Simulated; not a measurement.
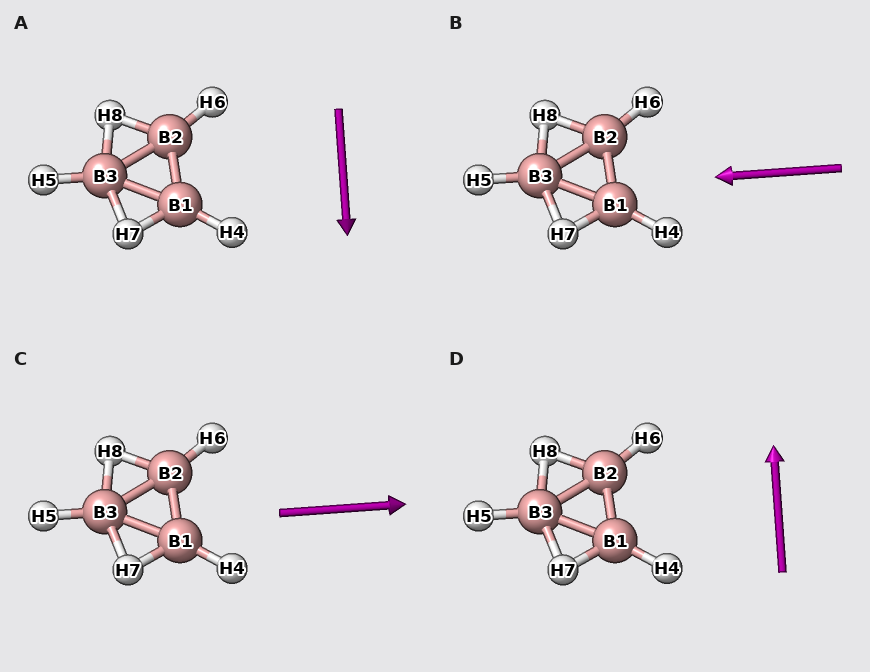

The same molecule four times, each with an arrow. The computed structure is the end point of a PBE0-D4/def2-TZVP optimisation. No frequency run is at hand to confirm it as a minimum. Properties computed with RKS PBE0-D4/def2-TZVP.

> Which arrow points along the dipole moment, from the negative to the positive end?

B. The dipole moment is 0.55 D; it points from the side of H4, H6 to the side of H5 (the outermost atoms at the two ends).

A run of the PBE0-D4/def2-TZVP calculation behind this (8 atoms in its input) took 4.5 s (wall time) on 2 threads of Intel Xeon 6975P-C. The host was shared, and the program was a development build.
